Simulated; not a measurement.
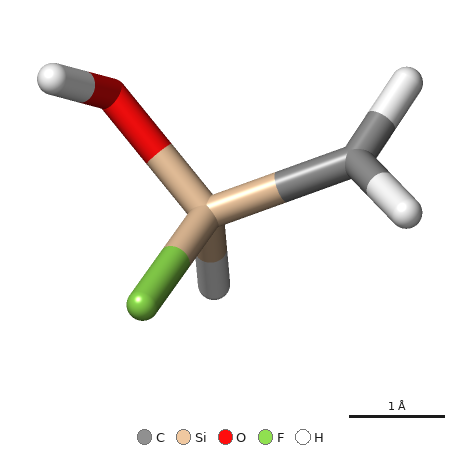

Starting structure of CH₄FOSi (multiplicity 2) (coarse preliminary run). A stick model, seen face on.

The start comes from a force field.

All numbers below come from UKS PBE-D4/def2-SVP.

Input
```yaml
crystal:
  periodic: [false, false, false]
  atoms:
    - {symbol: C, position_ang: [-1.177800, 0.435200, 0.195600]}
    - {symbol: Si, position_ang: [0.281600, -0.288900, -0.414200]}
    - {symbol: O, position_ang: [1.164900, -0.884900, 0.814400]}
    - {symbol: F, position_ang: [1.239600, 0.866800, -1.111500]}
    - {symbol: H, position_ang: [-1.499300, 1.451300, -0.198800]}
    - {symbol: H, position_ang: [-1.843700, -0.030800, 0.894700]}
    - {symbol: H, position_ang: [0.020700, -1.356300, -1.383200]}
    - {symbol: H, position_ang: [1.906200, -0.249600, 1.147200]}
basis:
  gaussian: {orbitals: def2-SVP}
magnetization: {spin_polarized: true, initial_magnetization: 1}
hamiltonian: {xc: pbe, dispersion: d4}
relax: {f_tol: 0.03, max_steps: 200}
```

Where does the relaxation end?

Answer. The energy falls by 9.08 kcal/mol in 9 accepted moves (10 points after the start). The largest force component goes from 2.7 to 0.019 eV/Å. The line search rejected the trial step at point 4 of the run, counted from 0. H8 moves most after the best rigid fit: 0.47 Å. By element the largest moves are H 0.47 Å, F 0.30 Å, O 0.26 Å, Si 0.12 Å, C 0.08 Å. Some distances before and after: C1–Si2 1.740 → 1.849 Å, O3–H8 1.031 → 0.974 Å, Si2–O3 1.626 → 1.671 Å, C1–H5 1.136 → 1.104 Å. Bond angles that change, for instance: O3–Si2–F4 105.1° → 110.5°, O3–Si2–H7 109.2° → 104.8°, Si2–C1–H5 119.2° → 122.9°. Among other motions, groups turn about Si2–O3 by about 50°. The run took about 50 core-seconds on a shared host.

Step by step:

```
step  E − E(0), kcal/mol  largest force component, eV/Å      note
   0                0.00                         2.7210          
   1               -6.31                         1.0620          
   2               -7.84                         0.2131          
   3               -8.48                         0.1502          
   4               -8.38                         0.4837  rejected
   5               -8.68                         0.3448          
   6               -8.98                         0.1050          
   7               -9.01                         0.1826          
   8               -9.07                         0.0497          
   9               -9.08                         0.0319          
  10               -9.08                         0.0193
```

Final geometry:

```xyz
8

C    -1.1449    0.5008    0.2170
Si    0.3662   -0.2914   -0.4952
O     1.3868   -0.8834    0.6874
F     1.1243    0.8615   -1.3833
H    -1.4485    1.5350   -0.0200
H    -1.8312   -0.0414    0.8908
H     0.0983   -1.4592   -1.3877
H     1.5412   -0.2791    1.4352
```

The end point in the same view:

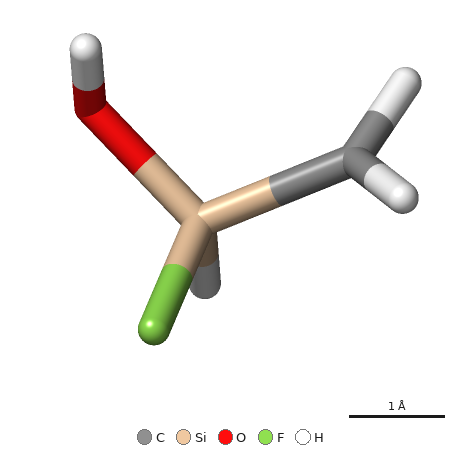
